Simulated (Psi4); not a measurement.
# Energy and gradient calculation of ZnHOF

System: ZnHOF, multiplicity 2.
Method: HF/STO-6G, RHF, dispersion D3M(BJ) (Psi4 1.11).

The geometry comes from this level: PBE0-D4/def2-TZVP.

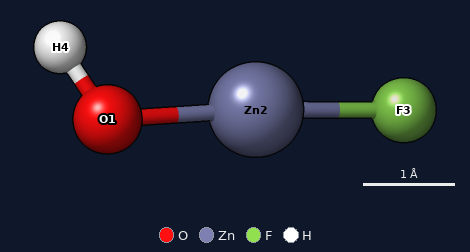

Fig. 1: The structure (ball-and-stick view, seen at a tilt; atoms are numbered from 1 in the order of the input). Sticks mark near contacts.

**Input file (job.dat)**
```
memory 1600 mb

molecule mol {
  0 2
  O     -1.142400     0.290900    -0.276000
  Zn     0.408800    -0.296000     0.310600
  F      1.882200    -0.937700     0.974300
  H     -1.093100     0.882500    -1.029300
  units angstrom
  symmetry c1
  no_reorient
  no_com
}

set basis STO-6G

energy_value, wavefunction = gradient("hf-d3mbj2b", return_wfn=True)
```

Hardware: 1 thread of Intel Xeon (Sapphire Rapids), 64 GiB of memory available, shared host.

Run as:
```bash
psi4 -i job.dat -o job.out -n 1
```

**The program's output**
```
Psi4 1.11 release

qcelemental.exceptions.ValidationError: Inconsistent or unspecified chg/mult: sys chg: None, frag chg: [0.0], sys mult: None, frag mult: [2]

Printing out the relevant lines from the Psithon --> Python processed input file:
    from psi4.driver.wrapper_database import database, db, DB_RGT, DB_RXN
    from psi4.driver.wrapper_autofrag import auto_fragments
    psi4_io = core.IOManager.shared_object()
    core.set_memory_bytes(1600000000)

--> mol = geometry("""
      0 2
      O     -1.142400     0.290900    -0.276000
      Zn     0.408800    -0.296000     0.310600
      F      1.882200    -0.937700     0.974300
      H     -1.093100     0.882500    -1.029300

!----------------------------------------------------------------------------------!
!                                                                                  !
!  Inconsistent or unspecified chg/mult: sys chg: None, frag chg: [0.0], sys mult: !
!     None, frag mult: [2]                                                         !
!                                                                                  !
!----------------------------------------------------------------------------------!

    Psi4 run time: 0:00:00.00
```

**Outcome**

| quantity | value |
| --- | --- |
| outcome | refused by the program |

**What went wrong**

Some settings of this run were drawn to be unusual or wrong (multiplicity set to 2 (from 1)). The program refused the input: “Inconsistent or unspecified chg/mult: sys chg: None, frag chg: [0.0], sys mult: None, frag mult: [2]”

Cost: the Psi4 run behind this (4 atoms in its input) lasted 0.92 s of wall time on one thread of Intel Xeon Platinum 8488C (Sapphire Rapids). The machine was shared, so the time is rough.
